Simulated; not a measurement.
# Amorphous 78TiO₂–22BaO (mol %): pair distribution functions

Amorphous 78TiO₂–22BaO (mol %) at 4.03 g/cm³. The cell comes from a melt at 4000 K, run with the pair potential of Pedone and co-workers (2006) and cooled to 300 K at 100 K/ps. After that the atoms were relaxed with PBEsol in the fixed cell. At this density PBEsol finds a pressure of −3.7 GPa: the cell would rather shrink. g(r) compares the number of pairs at each distance with that of a uniform spread of atoms, here smoothed by 0.07 Å. Other pairs aren't drawn.

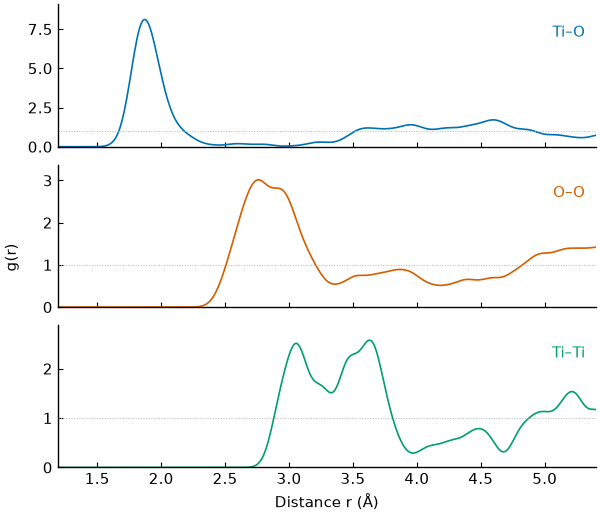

g(r) of Ti–O peaks at 1.9 Å. Counted to 2.5 Å, a Ti atom has 5.0 O neighbours on average, and 0.1 Å more makes that 5.1. The curves end at 5.4 Å, half the width of the periodic box.

Values given without a source come from calculations.

Cost of the run (relaxation of atoms, PBEsol, Ba7Ti25O57, 89 atoms, k-mesh 1×1×1, cutoff 420 eV): 2.6 min of wall time on 4 threads of Intel Xeon Platinum 8375C at 2.90GHz (Ice Lake), shared host.
